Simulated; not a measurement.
# Mg: which structure is lowest, part 2 of 4

Aim: relax 2 candidate structures of Mg by the same steps and rank them by energy.

DFT PBE, scalar-relativistic, plane waves, PAW. Earlier steps stand in the parts before.

## 4. The relaxation (candidate A)

File input.yaml:

```yaml
crystal:
  lattice:
    - [1.5592721321, 0.9002461852, 5.7615877635]
    - [-1.5592721321, 0.9002461852, 5.7615877635]
    - [0.0, -1.8004923704, 5.7615877635]
  atoms:
    - { symbol: Mg, position: [0.0882571734, 0.0882571734, 0.0882571734] }
    - { symbol: Mg, position: [0.9117428266, 0.9117428266, 0.9117428266] }
basis:
  ecutwfc: 420
kpoints:
  mp_grid: { grid: [21, 21, 21] }
hamiltonian:
  xc: pbe
scf:
  occupations: { method: gaussian, width: 0.1 }
output:
  forces: true
  stress: true
  eigenvalues: true
relax:
  adjacent_minimum: "off"
  f_tol: 0.01
  max_steps: 80
  cell: { stress_tol: 0.05 }
```

Log:

```text
Warning: RAYON_NUM_THREADS=1 ignored (pool sized by the plan → 1); use --threads N
basis.fft_grid_basis auto: the FFT boxes are laid along the combinations [[1, 0, -1], [0, 1, -1], [0, 0, 1]] of the cell's own vectors, 3.119, 3.119 and 6.036 Å long. The dense box has 24×24×45 points. Along the cell's own vectors, as sized, it would have 45×45×45, 3.52 times as many. Of the 12 symmetry operations that the crystal satisfies within crystal.symmetry.tolerance (time reversal apart; of a slab, those that keep its plane) the dense box along the cell's own vectors carries 12, and the one as laid loses 8 of those. basis.fft_grid_basis: typed keeps the cell's own vectors: state it where this run's energies or levels are differenced outside the engine with another run's, or held beside a run that keeps those vectors.
Engine: dft, x86_64-unknown-linux-gnu
Pseudopotentials: kind: paw
Pseudopotential: Mg, paw, valence charge 10, recommended cutoff 420 eV (normal), Mg.paw
Functional definition: PBE
  parameter kappa = 0.804
  parameter beta = 0.06672455060314922
  exchange = pbe_x(kappa = kappa, mu = beta*pi^2/3)
  correlation = pbe_c(beta = beta)
Crystal: 2 atoms, lattice volume = 48.526 Å³
Basis set: ecut = 420 eV, 955 PW (Γ), FFT grids on a1−a3, a2−a3, a3, exchange–correlation on 48×48×90 points (8 copies of the dense FFT grid, shifted against one another)
Bands: 14, of which v1, the nominal top of the filled ones, is band 10 counted from 1 (9 counted from 0)
Symmetry: 12 space group operations
Space group: R-3m (ITA 166), of the structure as read, at distance tolerance 3.6e-5 Å
k-points: 891 of 9261
Non-local potential: Mg, projectors of the file, l = 0: 3, l = 1: 2, l = 2: 1
PAW form: soft (Blöchl's): semilocal exchange-correlation on the pseudo side does not see the compensation charge
PAW one-centre angular grid: Mg, 110 points (default); XC on 64 Gauss nodes
Initial density: superposition of atomic densities (neutral atoms: chi_scale 0, normalization atom), corrected by the library's trained network
Initial wavefunctions: pseudopotential atomic-orbital guess
Functional: x = pbe(κ = 0.804, μ = 0.2195149727645171), c = pbe(β = 0.06672455060314922)
SCF iter   1: F=—  HF=-3847.358092 eV  |F-HF|=—  |Δ(HF+E_count)|=         —  Δρ=6.35e-4  dr2=4.52e-4  ethr=1.77e-3  ⟨swp⟩=5.0  Hψ=62769  notcnv=0
preconditioner: auto → none  [metal: Δε(μ)=0.001 eV  Ē_g=6.696 eV  σ=0.100 eV  W_gap=0.01  n_scr=4 (ndim 8)  ℏωp=10.7 eV  f_vac=0.000  D(μ)=1.01/eV (n_scr^D=2)  sad-step TF]
SCF iter   2: F=—  HF=-3847.357614 eV  |F-HF|=—  |Δ(HF+E_count)|=   4.78e-4  Δρ=4.39e-4  dr2=2.64e-4  ethr=2.26e-6  ⟨swp⟩=2.0  Hψ=25943  notcnv=0
SCF iter   3: F=—  HF=-3847.357591 eV  |F-HF|=—  |Δ(HF+E_count)|=   2.26e-5  Δρ=2.34e-4  dr2=7.21e-5  ethr=1.32e-6  ⟨swp⟩=2.7  Hψ=19338  notcnv=0
SCF iter   4: F=—  HF=-3847.357575 eV  |F-HF|=—  |Δ(HF+E_count)|=   1.62e-5  Δρ=1.01e-4  dr2=4.37e-6  ethr=3.61e-7  ⟨swp⟩=1.6  Hψ=13174  notcnv=0
SCF iter   5: F=—  HF=-3847.357574 eV  |F-HF|=—  |Δ(HF+E_count)|=   8.79e-7  Δρ=5.47e-5  dr2=1.17e-6  ethr=2.19e-8  ⟨swp⟩=1.6  Hψ=13111  notcnv=0
SCF iter   6: F=—  HF=-3847.357574 eV  |F-HF|=—  |Δ(HF+E_count)|=   6.42e-7  Δρ=1.98e-5  dr2=1.43e-7  ethr=5.85e-9  ⟨swp⟩=2.0  Hψ=21400  notcnv=0
SCF iter   7: F=-3847.357574 eV  HF=-3847.357574 eV  |F-HF|=2.90e-8  |Δ(HF+E_count)|=   7.46e-8  Δρ=8.43e-6  dr2=2.55e-8  ethr=5.00e-10  ⟨swp⟩=3.8  Hψ=35474  notcnv=0
the search or the solves at the SCF's close seem to have found levels that the self-consistency loop had missed (the run counts 1). By its estimate they hold under 1e-12 electrons; where the run keeps them, the occupations were computed again with them
SCF 1 converged in 7 iterations: F = -3847.357574 eV  dr2 = 2.55e-8
relax step   1: F+E_penalty+E_count = -3847.35757358 eV  Δ(F+E_penalty+E_count) = +0.000e0 eV  max|allowed force component| = 1.295e-1 eV/Å  Δτ_max = 0.0000 Å  P = +0.138 GPa  Ω = 48.526 Å³  (7 SCF iters, dr2 threshold 1.00e-7 eV, accepted)
Crystal: 2 atoms, lattice volume = 48.798 Å³
Initial density: handed on by an earlier stage of this run
Initial wavefunctions: those handed on with the density
iter 1 solved again at ethr=1.14e-5 eV; its pass at ethr=3.10e-3 eV (dr2=2.28e-3 eV) is discarded
SCF iter   1: F=—  HF=-3847.363418 eV  |F-HF|=—  |Δ(HF+E_count)|=         —  Δρ=8.92e-4  dr2=2.45e-3  ethr=1.14e-5  ⟨swp⟩=2.8  Hψ=93221  notcnv=0
preconditioner: auto → Kerker (q_TF=auto, 2.351 Å⁻¹)  [metal: Δε(μ)=0.001 eV  Ē_g=6.675 eV  σ=0.100 eV  W_gap=0.01  n_scr=10 (ndim 8)  ℏωp=10.6 eV  f_vac=0.000  D(μ)=0.99/eV (n_scr^D=2)]
SCF iter   2: F=—  HF=-3847.363074 eV  |F-HF|=—  |Δ(HF+E_count)|=   3.45e-4  Δρ=6.00e-4  dr2=1.14e-3  ethr=1.14e-5  ⟨swp⟩=1.0  Hψ=12475  notcnv=0
SCF iter   3: F=—  HF=-3847.362790 eV  |F-HF|=—  |Δ(HF+E_count)|=   2.84e-4  Δρ=7.42e-5  dr2=1.02e-5  ethr=5.71e-6  ⟨swp⟩=1.6  Hψ=13206  notcnv=0
SCF iter   4: F=—  HF=-3847.362787 eV  |F-HF|=—  |Δ(HF+E_count)|=   2.39e-6  Δρ=2.48e-5  dr2=3.40e-7  ethr=5.08e-8  ⟨swp⟩=1.8  Hψ=14058  notcnv=0
SCF iter   5: F=-3847.362787 eV  HF=-3847.362787 eV  |F-HF|=2.44e-8  |Δ(HF+E_count)|=   7.71e-9  Δρ=7.72e-6  dr2=4.96e-8  ethr=1.00e-9  ⟨swp⟩=5.3  Hψ=57375  notcnv=0
SCF 2 converged in 5 iterations: F = -3847.362787 eV  dr2 = 4.96e-8
relax step   2: F+E_penalty+E_count = -3847.36278723 eV  Δ(F+E_penalty+E_count) = -5.214e-3 eV  max|allowed force component| = 5.603e-3 eV/Å  Δτ_max = 0.0297 Å  P = +0.014 GPa  Ω = 48.798 Å³  energy of the carried Pulay correction = -4.871e-6 eV  (5 SCF iters, dr2 threshold 2.00e-7 eV, accepted)
Crystal: 2 atoms, lattice volume = 48.812 Å³
Basis set: ecut = 420 eV, 961 PW (Γ), FFT grids on a1−a3, a2−a3, a3, exchange–correlation on 48×48×90 points (8 copies of the dense FFT grid, shifted against one another)
iter 1 solved again at ethr=2.65e-7 eV; its pass at ethr=3.10e-3 eV (dr2=5.31e-5 eV) is discarded
SCF iter   1: F=—  HF=-3847.363298 eV  |F-HF|=—  |Δ(HF+E_count)|=         —  Δρ=2.17e-4  dr2=5.70e-5  ethr=2.65e-7  ⟨swp⟩=2.8  Hψ=85099  notcnv=0
preconditioner: auto → Kerker (q_TF=auto, 2.351 Å⁻¹)  [metal: Δε(μ)=0.005 eV  Ē_g=6.667 eV  σ=0.100 eV  W_gap=0.03  n_scr=10 (ndim 8)  ℏωp=10.6 eV  f_vac=0.000  D(μ)=0.98/eV (n_scr^D=2)]
SCF iter   2: F=—  HF=-3847.363291 eV  |F-HF|=—  |Δ(HF+E_count)|=   6.66e-6  Δρ=1.52e-4  dr2=2.75e-5  ethr=2.65e-7  ⟨swp⟩=1.0  Hψ=12474  notcnv=0
SCF iter   3: F=—  HF=-3847.363285 eV  |F-HF|=—  |Δ(HF+E_count)|=   6.69e-6  Δρ=2.72e-5  dr2=7.70e-7  ethr=1.38e-7  ⟨swp⟩=1.2  Hψ=12728  notcnv=0
SCF iter   4: F=-3847.363285 eV  HF=-3847.363285 eV  |F-HF|=9.42e-10  |Δ(HF+E_count)|=   2.23e-7  Δρ=3.19e-6  dr2=6.85e-9  ethr=1.00e-9  ⟨swp⟩=5.3  Hψ=53575  notcnv=0
SCF 3 converged in 4 iterations: F = -3847.363285 eV  dr2 = 6.85e-9
relax step   3: F+E_penalty+E_count = -3847.36328452 eV  Δ(F+E_penalty+E_count) = -4.973e-4 eV  max|allowed force component| = 7.390e-3 eV/Å  Δτ_max = 0.0032 Å  P = -0.009 GPa  Ω = 48.812 Å³  energy of the carried Pulay correction = -5.125e-6 eV  (4 SCF iters, dr2 threshold 2.00e-7 eV, accepted)
Crystal: 2 atoms, lattice volume = 48.784 Å³
iter 1 solved again at ethr=9.27e-8 eV; its pass at ethr=3.10e-3 eV (dr2=1.85e-5 eV) is discarded
SCF iter   1: F=—  HF=-3847.363363 eV  |F-HF|=—  |Δ(HF+E_count)|=         —  Δρ=1.20e-4  dr2=1.97e-5  ethr=9.27e-8  ⟨swp⟩=2.8  Hψ=84657  notcnv=0
preconditioner: auto → Kerker (q_TF=auto, 2.352 Å⁻¹)  [metal: Δε(μ)=0.008 eV  Ē_g=6.668 eV  σ=0.100 eV  W_gap=0.05  n_scr=10 (ndim 8)  ℏωp=10.6 eV  f_vac=0.000  D(μ)=0.98/eV (n_scr^D=2)]
SCF iter   2: F=—  HF=-3847.363362 eV  |F-HF|=—  |Δ(HF+E_count)|=   1.02e-6  Δρ=8.37e-5  dr2=9.62e-6  ethr=9.27e-8  ⟨swp⟩=1.0  Hψ=12474  notcnv=0
SCF iter   3: F=—  HF=-3847.363359 eV  |F-HF|=—  |Δ(HF+E_count)|=   2.29e-6  Δρ=1.48e-5  dr2=3.03e-7  ethr=4.81e-8  ⟨swp⟩=1.5  Hψ=12985  notcnv=0
SCF iter   4: F=-3847.363359 eV  HF=-3847.363359 eV  |F-HF|=4.73e-10  |Δ(HF+E_count)|=   8.62e-8  Δρ=2.86e-6  dr2=4.77e-9  ethr=2.07e-10  ⟨swp⟩=5.0  Hψ=45762  notcnv=0
SCF 4 converged in 4 iterations: F = -3847.363359 eV  dr2 = 4.77e-9
relax step   4: F+E_penalty+E_count = -3847.36335935 eV  Δ(F+E_penalty+E_count) = -7.483e-5 eV  max|allowed force component| = 1.642e-3 eV/Å  Δτ_max = 0.0019 Å  P = -0.012 GPa  Ω = 48.784 Å³  energy of the carried Pulay correction = -4.626e-6 eV  (4 SCF iters, dr2 threshold 4.14e-8 eV, accepted)
Basis set: ecut = 420 eV, 961 PW (Γ), FFT grids on a1−a3, a2−a3, a3, exchange–correlation on 48×48×80 points (8 copies of the dense FFT grid, shifted against one another)
Initial wavefunctions: pseudopotential atomic-orbital guess (no wavefunctions were taken with the density)
iter 1 solved again at ethr=9.27e-8 eV; its pass at ethr=3.10e-3 eV (dr2=1.85e-5 eV) is discarded
SCF iter   1: F=—  HF=-3847.363359 eV  |F-HF|=—  |Δ(HF+E_count)|=         —  Δρ=3.47e-5  dr2=1.76e-8  ethr=9.27e-8  ⟨swp⟩=2.9  Hψ=93380  notcnv=0
preconditioner: auto → Kerker (q_TF=auto, 2.352 Å⁻¹)  [metal: Δε(μ)=0.007 eV  Ē_g=6.668 eV  σ=0.100 eV  W_gap=0.04  n_scr=10 (ndim 8)  ℏωp=10.6 eV  f_vac=0.000  D(μ)=0.98/eV (n_scr^D=2)]
SCF iter   2: F=—  HF=-3847.363362 eV  |F-HF|=—  |Δ(HF+E_count)|=   3.01e-6  Δρ=1.77e-5  dr2=5.79e-9  ethr=8.82e-11  ⟨swp⟩=2.0  Hψ=21568  notcnv=0
SCF iter   3: F=—  HF=-3847.363363 eV  |F-HF|=—  |Δ(HF+E_count)|=   6.21e-7  Δρ=8.80e-7  dr2=5.18e-10  ethr=2.90e-11  ⟨swp⟩=2.0  Hψ=14588  notcnv=0
SCF iter   4: F=—  HF=-3847.363363 eV  |F-HF|=—  |Δ(HF+E_count)|=  5.28e-10  Δρ=6.20e-7  dr2=1.59e-10  ethr=2.59e-12  ⟨swp⟩=2.8  Hψ=22333  notcnv=0
SCF iter   5: F=-3847.363363 eV  HF=-3847.363363 eV  |F-HF|=1.59e-11  |Δ(HF+E_count)|=  3.94e-10  Δρ=1.51e-7  dr2=1.46e-11  ethr=1.00e-12  ⟨swp⟩=4.4  Hψ=48792  notcnv=0
SCF 5 converged in 5 iterations: F = -3847.363363 eV  dr2 = 1.46e-11
relax step   5: F+E_penalty+E_count = -3847.36336264 eV  Δ(F+E_penalty+E_count) = -3.289e-6 eV  max|allowed force component| = 1.650e-3 eV/Å  Δτ_max = 0.0000 Å  P = -0.012 GPa  Ω = 48.784 Å³  stress off target by 1.34e-2 GPa  SCF on the basis re-selected at this cell (its energy is not comparable with the rows above)  (5 SCF iters)
basis re-selected at this cell: Δ(F+E_penalty+E_count) = -3.289e-6 eV, ΔP = -0.000 GPa vs the last step (what re-selecting the basis moved, of the pressure what is left beyond the Pulay correction that the steps carried, after the strain that the cell walked since its last selection, with what the two solves' SCF thresholds leave and, on support functions, any second-order correction that the steps lacked; it is no measure of the basis error at this ecutwfc). The dense FFT grid was sized anew with the basis: this SCF ran on 24×24×40 points, the steps before it on 24×24×45, so part of this shift can come from that change (see relax.cell in the input reference). This SCF's stress stands 1.34e-2 GPa from its target on what of the cell is left free (relax.cell.stress_tol is 5.00e-2 GPa) and its largest allowed force component is 1.65e-3 eV/Å (relax.f_tol is 1.00e-2 eV/Å): within both
SCF converged after 5 iterations
Free energy (F): -3847.363363 eV
Harris-Foulkes:  -3847.363363 eV  (|F-HF|=1.59e-11)
Internal energy: -3847.358460 eV  (E = F + TS)
E sigma→0 (E₀):  -3847.360911 eV
Entropy (-TS):   -0.004902 eV (-2.451 meV/atom)
Fermi energy:    5.125370 eV
--- Per-component energies (eV) ---
  E_band       = -725.846920
  E_kinetic    = 149.197736
  E_local      = -3318.186464  (includes V_loc(G=0)·N_el)
  E_nonlocal   = 191.678503
  E_hartree    = 1190.642469
  E_xc         = -56.460727
  E_vxc        = -72.825675  (∫ρ·V_xc dr)
  E_paw        = -585.261866  (= ΣΔE_a)
  E_vpaw       = -56.996069  (= ΣTr[D̂ρ^β])
  E_aug_tail   = -0.000006  (compensation charges beyond the density's cutoff)
  E_ewald      = -1418.968106
  E_smearing   = -0.004902  (= −TS)
  E_closure    = -0.000000  (closes the sum)
  Σ components = -3847.363363   (vs F -3847.363363, Δ=0.00e0)
--- Forces (eV/Å), atoms counted from 1 ---
  atom   1  Mg     0.00000000    -0.00000000     0.00165029
  atom   2  Mg    -0.00000000     0.00000000    -0.00165029
  max |Σ_I F_I| component: 0.00e0 eV/Å
--- Stress (GPa, compression-positive) ---
       -0.013405      -0.000000      -0.000000
       -0.000000      -0.013405      -0.000000
       -0.000000      -0.000000      -0.009069
  P = ⅓ Tr σ = -0.0120 GPa (-0.120 kbar)
--- Band table (eV; the first three rows and the last of 891) ---
  k-point 0: bands = ["-70.9283", "-70.9261", "-37.7059", "-37.6773", "-37.6629", "-37.6629", "-37.6616", "-37.6616", "-1.5577", "2.9488", "3.1288", "14.8996", "16.0703", "17.1544"]
  k-point 1: bands = ["-70.9282", "-70.9260", "-37.7058", "-37.6774", "-37.6636", "-37.6631", "-37.6622", "-37.6618", "-1.5102", "2.9183", "3.2496", "14.7781", "16.0957", "16.1794"]
  k-point 2: bands = ["-70.9281", "-70.9259", "-37.7052", "-37.6775", "-37.6654", "-37.6640", "-37.6636", "-37.6622", "-1.3681", "2.9272", "3.5113", "14.1212", "15.1815", "15.9519"]
  k-point 890: bands = ["-70.9274", "-70.9268", "-37.6935", "-37.6897", "-37.6645", "-37.6640", "-37.6613", "-37.6608", "-0.6493", "0.0015", "8.3344", "8.6177", "15.7894", "16.2912"]
--- Relaxed structure (4 steps of the walk, 4 accepted, 1 SCFs on fresh bases) ---
  F+E_penalty+E_count = -3847.36336264 eV   max|allowed force component| = 1.650e-3 eV/Å   (the final SCF, on the basis selected at the relaxed cell)
  cell:  # Å, volume = 48.7844 Å³
    - [1.571533376731791, 0.9073252180965807, 5.702209203159966]
    - [-1.571533376731791, 0.9073252180965807, 5.702209203159966]
    - [-1.5623784559892833e-18, -1.8146504361931615, 5.702209203159966]
  atoms:
    - { symbol: Mg, position: [0.09005233688512393, 0.09005233688512393, 0.09005233688512393] }
    - { symbol: Mg, position: [0.9099476631148762, 0.9099476631148762, 0.9099476631148762] }
```

It took 95 s on 1 thread of an x86-64 CPU, shared host; peak memory 0.87 GiB.

Relaxation path:

```
step  energy from step 1 (eV/cell)  largest force component (eV/Å)  pressure (GPa)  volume (Å³)
   1                        0.0000                          0.1295            0.14        48.53
   2                       -0.0052                          0.0056            0.01        48.80
   3                       -0.0057                          0.0074           -0.01        48.81
   4                       -0.0058                          0.0016           -0.01        48.78
   5                       -0.0058                          0.0017           -0.01        48.78
```

Step 1 is the start. Step 5 repeats the geometry before it on a plane-wave basis chosen anew for that cell, so its energy need not be comparable with the rows above.

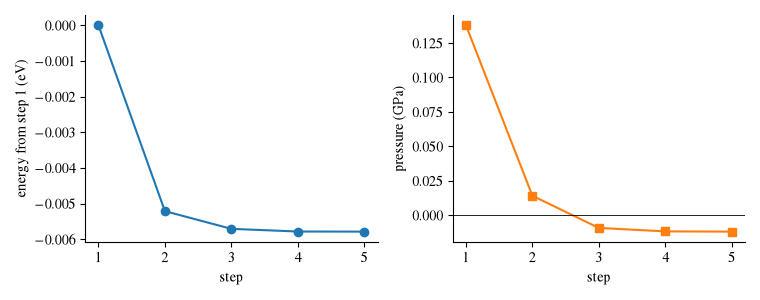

Energy and pressure along the relaxation.

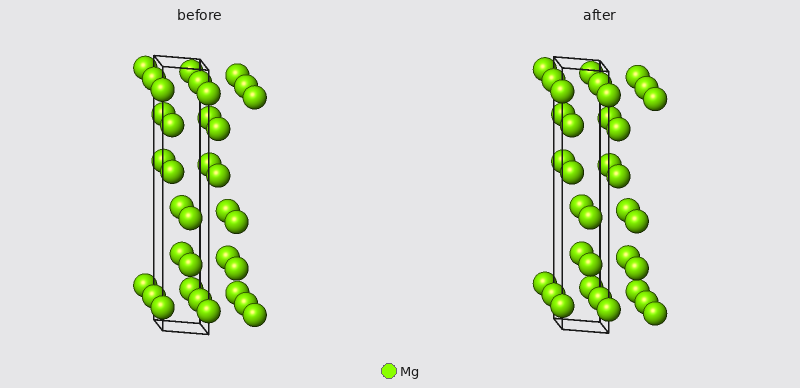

Before and after, at one scale.

Lengths and angles in the start's conventional setting:

|  | before | after | change |
| --- | --- | --- | --- |
| a (Å) | 3.119 | 3.143 | +0.8 % |
| b (Å) | 3.119 | 3.143 | +0.8 % |
| c (Å) | 17.285 | 17.107 | -1.0 % |
| volume (Å³/atom) | 24.26 | 24.39 | +0.5 % |
| shortest distance (Å) | 3.051 | 3.081 | +1.0 % |
| space group (0.01 Å) | R-3m | R-3m | same |

The run keeps the 12 symmetry operations of the start, so it could not have lowered the symmetry.

## 5. Candidate B: Sb type (R-3m, No. 166)

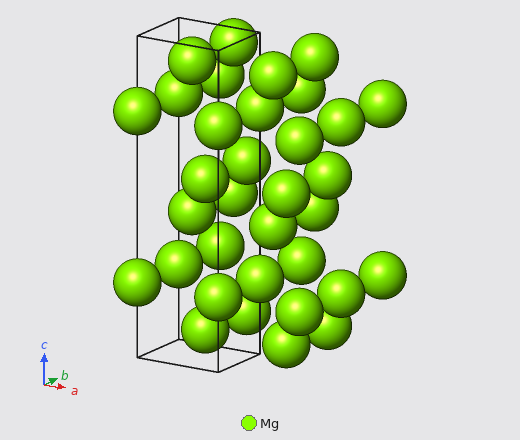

The start of candidate B, seen slightly off an axis (magnesium green); 2×2×1 cells, with atoms on the faces drawn twice.

```cif
data_structure
_symmetry_space_group_name_H-M 'R-3m:H'
_symmetry_Int_Tables_number 166
_cell_length_a 3.9741
_cell_length_b 3.9741
_cell_length_c 10.3779
_cell_angle_alpha 90.000
_cell_angle_beta 90.000
_cell_angle_gamma 120.000
_cell_volume 141.95
loop_
_atom_site_label
_atom_site_type_symbol
_atom_site_symmetry_multiplicity
_atom_site_Wyckoff_symbol
_atom_site_fract_x
_atom_site_fract_y
_atom_site_fract_z
_atom_site_occupancy
Mg1 Mg 6 c 0.00000 0.00000 0.23364 1
```

## 6. Probe: one point at the start (candidate B)

File input.yaml:

```yaml
crystal:
  lattice:
    - [1.9870683494, 1.1472344464, 3.4593056597]
    - [-1.9870683494, 1.1472344464, 3.4593056597]
    - [0.0, -2.2944688928, 3.4593056597]
  atoms:
    - { symbol: Mg, position: [0.23364, 0.23364, 0.23364] }
    - { symbol: Mg, position: [0.76636, 0.76636, 0.76636] }
basis:
  ecutwfc: 420
kpoints:
  mp_grid: { grid: [6, 6, 6] }
hamiltonian:
  xc: pbe
scf:
  occupations: { method: gaussian, width: 0.1 }
  lower_state_search: "off"
output:
  forces: true
  stress: true
  eigenvalues: true
```

Log, cut to the lines that bear on the results:

```text
Warning: RAYON_NUM_THREADS=1 ignored (pool sized by the plan → 1); use --threads N
[...]
[... 3 set-up lines as earlier in the session ...]
[...]
Crystal: 2 atoms, lattice volume = 47.316 Å³
Basis set: ecut = 420 eV, 929 PW (Γ), exchange–correlation on 60×60×60 points (8 copies of the dense FFT grid, shifted against one another)
[...]
  atom   2  Mg    -0.00000000    -0.00000000    -1.30552070
[...]
--- Stress (GPa, compression-positive) ---
        5.755213       0.000000       0.000000
        0.000000       5.755213       0.000000
        0.000000       0.000000       6.395996
  P = ⅓ Tr σ = 5.9688 GPa (59.688 kbar)
--- Band table (eV; the first three rows and the last of 32) ---
  k-point 0: bands = ["-70.7826", "-70.7649", "-37.5582", "-37.5582", "-37.5486", "-37.5046", "-37.5042", "-37.5042", "-1.4338", "9.8297", "10.5246", "10.7939", "10.7939", "11.5716"]
[...]
```

It took 1 s on 1 thread of an x86-64 CPU, shared host; peak memory 0.37 GiB.

The probe gives pressure 6.0 GPa, largest force 1.31 eV/Å, gap on this mesh none (metal). Stress or forces are large, so a loose relaxation on a coarse mesh comes first.

(Continued in part 3 of 4.)
